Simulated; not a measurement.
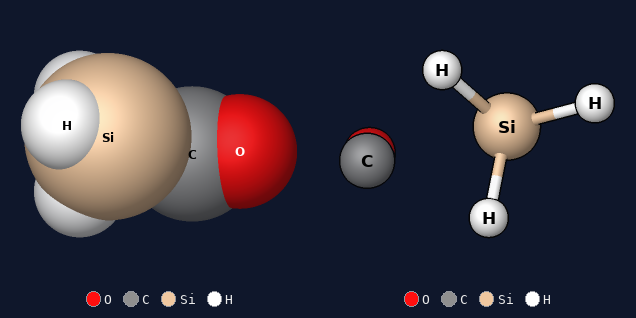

The picture comes from a calculation with the program.

Two views of one molecule.

The species has charge −1 and is a spin singlet.

Identify the structure.

It has 6 atoms: 1 carbon, 3 hydrogen, 1 oxygen and 1 silicon (CH₃OSi⁻). Judged by distances it falls into 2 fragments: CO, SiH3. The point group is Cs. Coordination: 1 Si trigonal pyramidal.

Run time: the PBE0-D4/def2-TZVPD run behind this (6 atoms in its input) took 39 s on 2 threads of Intel Xeon Platinum 8259CL. The host was shared, and the program was a development build.
